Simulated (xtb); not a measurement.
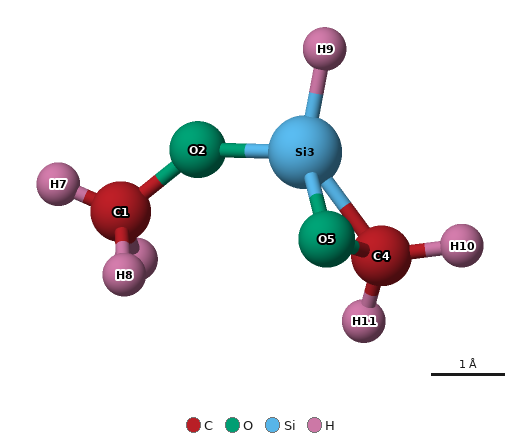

*The structure as given in the input (ball-and-stick view, seen at a tilt; atoms are numbered from 1 in the order of the input).*

Bond lengths as drawn: C–H 0.94 to 1.25 Å, C–O 1.27 to 1.38 Å, C–Si 1.78 Å, H–Si 1.45 Å and O–Si 1.63 to 1.72 Å.

# Geometry relaxation, with input and output: C₂H₆O₂Si (part 1 of 5)

System: C₂H₆O₂Si.
Method: GFN2-xTB (xtb 6.7.1 later snapshot).

**The input (struc.tmol)**
```
$coord
     -1.820429867636      3.143616100099     -0.434750392231  c
      0.470863058473      2.036765714383     -1.002896551600  o
      2.041924666703     -0.524115540665     -0.308686762458  si
      0.754246388122     -3.490456433013      0.629581155680  c
      1.318688684286     -2.055398413972      2.465941414547  o
     -3.485524247827      2.279557726875     -1.857298424327  h
     -1.943866778096      4.918182314690     -0.548020576141  h
     -2.458552585399      2.317144379494      1.658650414107  h
      4.546340905147      0.185797872573     -1.160216251475  h
      1.878538945968     -5.254534667612      0.329171393649  h
     -1.259653640153     -3.797310161129      0.347615120625  h
$end
```

**File xtb.inp**
```
$chrg 0
$spin 0
$opt
   hessian=swart
$end
```

Command:
```bash
xtb --input xtb.inp -o tight --gfn 2 -- struc.tmol | tee run.log
```

**What the program printed**
```
* xtb version 6.7.1
   ID    Z sym.   atoms
    1    6 c      1, 4
    2    8 o      2, 5
    3   14 si     3
    4    1 h      6-11

           -------------------------------------------------
          |                Calculation Setup                |
           -------------------------------------------------

          program call               : xtb --input xtb.inp -o tight --gfn 2 -- struc.tmol
          coordinate file            : struc.tmol
          omp threads                :                     1

           -------------------------------------------------
          |                 G F N 2 - x T B                 |
           -------------------------------------------------

      * Hamiltonian:
        H0-scaling (s, p, d)           1.850000    2.230000    2.230000
        zeta-weighting                 0.500000
      * Dispersion:
        s8                             2.700000
        a1                             0.520000
        a2                             5.000000
        s9                             5.000000
      * Repulsion:
        kExp                           1.500000    1.000000
        rExp                           1.000000
      * Coulomb:
        alpha                          2.000000
        third order                    shell-resolved
        anisotropic                    true
        a3                             3.000000
        a5                             4.000000
        cn-shift                       1.200000
        cn-exp                         4.000000
        max-rad                        5.000000

          ...................................................
          :                      SETUP                      :
          :.................................................:
          :  # basis functions                  32          :
          :  # atomic orbitals                  31          :
          :  # shells                           17          :
          :  # electrons                        30          :
          :  max. iterations                   250          :
          :  Hamiltonian                  GFN2-xTB          :
          :  restarted?                      false          :
          :  GBSA solvation                  false          :
          :  PC potential                    false          :
          :  electronic temp.          300.0000000     K    :
          :  accuracy                    1.0000000          :
          :  -> integral cutoff          0.2500000E+02      :
          :  -> integral neglect         0.1000000E-07      :
          :  -> SCF convergence          0.1000000E-05 Eh   :
          :  -> wf. convergence          0.1000000E-03 e    :
          :  Broyden damping             0.4000000          :
          :  net charge                          0          :
          :  unpaired electrons                  0          :
          ...................................................

 iter      E             dE          RMSdq      gap      omega  full diag
   1    -17.2492502 -0.172493E+02  0.624E+00    5.14       0.0  T
   2    -17.3229524 -0.737022E-01  0.319E+00    4.27       1.0  T
   3    -17.3206126  0.233980E-02  0.208E+00    4.85       1.0  T
   4    -17.3328776 -0.122650E-01  0.668E-01    4.51       1.0  T
   5    -17.3351159 -0.223839E-02  0.257E-01    4.61       1.0  T
   6    -17.3351378 -0.218122E-04  0.114E-01    4.60       1.0  T
   7    -17.3351408 -0.300811E-05  0.529E-02    4.60       1.0  T
   8    -17.3351415 -0.736263E-06  0.159E-02    4.61       1.9  T
   9    -17.3351416 -0.136154E-06  0.662E-03    4.61       4.6  T
  10    -17.3351416  0.258412E-07  0.296E-03    4.61      10.2  T
  11    -17.3351417 -0.387395E-07  0.117E-03    4.61      25.8  T
  12    -17.3351417 -0.661845E-08  0.213E-04    4.61     141.3  T
  13    -17.3351417 -0.164647E-09  0.107E-04    4.61     281.5  T

   *** convergence criteria satisfied after 13 iterations ***

         #    Occupation            Energy/Eh            Energy/eV
      -------------------------------------------------------------
         1        2.0000           -0.8023641             -21.8334
       ...           ...                  ...                  ...
         9        2.0000           -0.5315702             -14.4648
        10        2.0000           -0.5144418             -13.9987
        11        2.0000           -0.4754193             -12.9368
        12        2.0000           -0.4494622             -12.2305
        13        2.0000           -0.4379893             -11.9183
        14        2.0000           -0.4070458             -11.0763
        15        2.0000           -0.3615254              -9.8376 (HOMO)
        16                         -0.1922261              -5.2307 (LUMO)
        17                         -0.1570096              -4.2724
        18                         -0.1454411              -3.9577
        19                         -0.0875458              -2.3822
        20                         -0.0492868              -1.3412
       ...                                ...                  ...
        31                          0.8974716              24.4214
      -------------------------------------------------------------
                  HL-Gap            0.1692992 Eh            4.6069 eV
             Fermi-level           -0.2768757 Eh           -7.5342 eV

 SCC (total)                   0 d,  0 h,  0 min,  0.006 sec
 SCC setup                      ...        0 min,  0.000 sec (  1.141%)
 Dispersion                     ...        0 min,  0.000 sec (  2.016%)
 classical contributions        ...        0 min,  0.000 sec (  0.154%)
 integral evaluation            ...        0 min,  0.001 sec ( 12.026%)
 iterations                     ...        0 min,  0.003 sec ( 59.709%)
 molecular gradient             ...        0 min,  0.001 sec ( 23.609%)
 printout                       ...        0 min,  0.000 sec (  1.076%)

         :::::::::::::::::::::::::::::::::::::::::::::::::::::
         ::                     SUMMARY                     ::
         :::::::::::::::::::::::::::::::::::::::::::::::::::::
         :: total energy             -17.155391109472 Eh    ::
         :: gradient norm              0.339174617668 Eh/a0 ::
         :: HOMO-LUMO gap              4.606866979590 eV    ::
         ::.................................................::
         :: SCC energy               -17.335136395839 Eh    ::
         :: -> isotropic ES            0.054434223307 Eh    ::
         :: -> anisotropic ES         -0.000169974294 Eh    ::
         :: -> anisotropic XC         -0.000045033439 Eh    ::
         :: -> dispersion             -0.005743119026 Eh    ::
         :: repulsion energy           0.179745286367 Eh    ::
         :: add. restraining           0.000000000000 Eh    ::
         :: total charge               0.000000000000 e     ::
         :::::::::::::::::::::::::::::::::::::::::::::::::::::

      -----------------------------------------------------------
     |                   =====================                   |
     |                        A N C O P T                        |
     |                   =====================                   |
     |               Approximate Normal Coordinate               |
     |                Rational Function Optimizer                |
      -----------------------------------------------------------

          ...................................................
          :                      SETUP                      :
          :.................................................:
          :   optimization level             tight          :
          :   max. optcycles                   200          :
          :   ANC micro-cycles                  20          :
          :   degrees of freedom                27          :
          :.................................................:
          :   RF solver                   davidson          :
          :   write xtbopt.log                true          :
          :   linear?                        false          :
          :   energy convergence         0.1000000E-05 Eh   :
          :   grad. convergence          0.8000000E-03 Eh/α :
          :   maximum RF displ.          1.0000000          :
          :   Hlow (freq-cutoff)         0.1000000E-01      :
          :   Hmax (freq-cutoff)         5.0000000          :
          :   S6 in model hess.         20.0000000          :
          ...................................................

generating ANC from exact Hessian ...
Using Swart-Hessian
 Shifting diagonal of input Hessian by    0.0000000000000000
 Lowest  eigenvalues of input Hessian
    0.000000    0.000000    0.000000    0.000000    0.000000    0.000000
    0.019749    0.048948    0.067068    0.106491    0.133259    0.170358
    0.190576    0.235054    0.280292    0.300868    0.318590    0.358985
 Highest eigenvalues
    1.195889    1.230885    1.422173    1.587758    1.649921    1.926004

........................................................................
.............................. CYCLE    1 ..............................
........................................................................

 iter      E             dE          RMSdq      gap      omega  full diag
   1    -17.3351417 -0.173351E+02  0.277E-05    4.61       0.0  T
   2    -17.3351417 -0.180833E-11  0.141E-05    4.61    2135.8  T
   3    -17.3351417 -0.209255E-11  0.697E-06    4.61    4328.7  T
     SCC iter.                  ...        0 min,  0.001 sec
     gradient                   ...        0 min,  0.001 sec
 * total energy  :   -17.1553911 Eh     change       -0.3884537E-10 Eh
   gradient norm :     0.3391752 Eh/α   predicted     0.0000000E+00 (-100.00%)
   displ. norm   :     0.2696285 α      lambda       -0.8627757E-01
   maximum displ.:     0.1476328 α      in ANC's #22, #21, #26, ...

........................................................................
.............................. CYCLE    2 ..............................
........................................................................

 iter      E             dE          RMSdq      gap      omega  full diag
   1    -17.3486588 -0.173487E+02  0.117E+00    5.01       0.0  T
   2    -17.3500944 -0.143568E-02  0.876E-01    4.80       1.0  T
   3    -17.3510603 -0.965815E-03  0.498E-01    4.93       1.0  T
   4    -17.3511722 -0.111985E-03  0.202E-01    4.86       1.0  T
   5    -17.3513164 -0.144149E-03  0.562E-02    4.89       1.0  T
   6    -17.3513177 -0.132731E-05  0.289E-02    4.89       1.0  T
   7    -17.3513180 -0.281520E-06  0.849E-03    4.89       3.6  T
   8    -17.3513181 -0.639471E-07  0.277E-03    4.89      10.9  T
   9    -17.3513181 -0.243785E-08  0.163E-03    4.89      18.5  T
  10    -17.3513181 -0.199849E-08  0.594E-04    4.89      50.8  T
  11    -17.3513181 -0.812967E-10  0.158E-04    4.89     191.4  T
     SCC iter.                  ...        0 min,  0.002 sec
     gradient                   ...        0 min,  0.001 sec
 * total energy  :   -17.2077933 Eh     change       -0.5240219E-01 Eh
   gradient norm :     0.1067583 Eh/α   predicted    -0.4627494E-01 ( -11.69%)
   displ. norm   :     0.1805912 α      lambda       -0.1746425E-01
   maximum displ.:     0.0856501 α      in ANC's #18, #22, #15, ...

........................................................................
.............................. CYCLE    3 ..............................
........................................................................

 iter      E             dE          RMSdq      gap      omega  full diag
   1    -17.3653281 -0.173653E+02  0.510E-01    5.12       0.0  T
   2    -17.3655995 -0.271364E-03  0.360E-01    5.03       1.0  T
   3    -17.3657267 -0.127211E-03  0.196E-01    5.09       1.0  T
   4    -17.3657852 -0.585522E-04  0.681E-02    5.06       1.0  T
   5    -17.3657963 -0.110411E-04  0.370E-02    5.07       1.0  T
   6    -17.3657970 -0.741157E-06  0.108E-02    5.07       2.8  T
   7    -17.3657971 -0.123542E-06  0.331E-03    5.07       9.1  T
   8    -17.3657971 -0.336730E-08  0.126E-03    5.07      23.9  T
   9    -17.3657971 -0.254085E-08  0.408E-04    5.07      73.8  T
  10    -17.3657971 -0.708553E-10  0.162E-04    5.07     186.6  T
     SCC iter.                  ...        0 min,  0.002 sec
     gradient                   ...        0 min,  0.001 sec
 * total energy  :   -17.2197757 Eh     change       -0.1198244E-01 Eh
   gradient norm :     0.0410705 Eh/α   predicted    -0.9016908E-02 ( -24.75%)
   displ. norm   :     0.1320159 α      lambda       -0.4969486E-02
   maximum displ.:     0.0745598 α      in ANC's #18, #15, #16, ...

........................................................................
.............................. CYCLE    4 ..............................
........................................................................
```

Cost: the xtb run behind this (11 atoms in its input) took 0.12 s of wall time on one thread of Arm Neoverse V1. The host was shared, so the time is rough.
